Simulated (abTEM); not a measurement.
# CaI₂ seen along [100] in a scanning transmission electron microscope

CaI₂ (space group P3̄m1, No. 164), a = 4.554 Å and c = 7.780 Å. Multislice simulation (abTEM) with 200 keV electrons focused to a probe of 18 mrad half-angle, through 18 Å of crystal along [100], averaged over 2 snapshots of vibrating atoms. The potential is that of free atoms plus the change by bonding from a density by PBE in GPAW (a 450 eV cutoff and 5 × 5 × 3 k-points). Columns that are equal by symmetry are averaged. Symbols in the lower left quarter mark the atom columns.

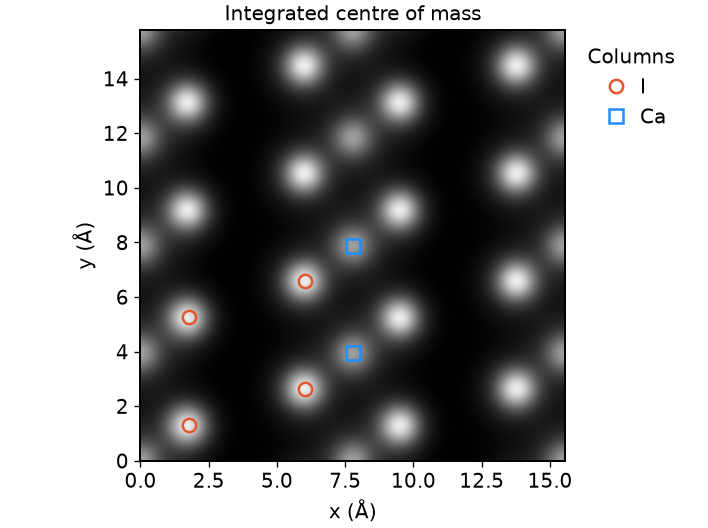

The integrated centre-of-mass signal is built from the deflection of the beam and is bright on the atoms; here the I column is the brightest and Ca the faintest of the columns.

Measured cost: 42 s on 1 thread of Intel Xeon at 2.80GHz (Skylake/Cascade Lake), shared host (abTEM, STEM image, CaI2).
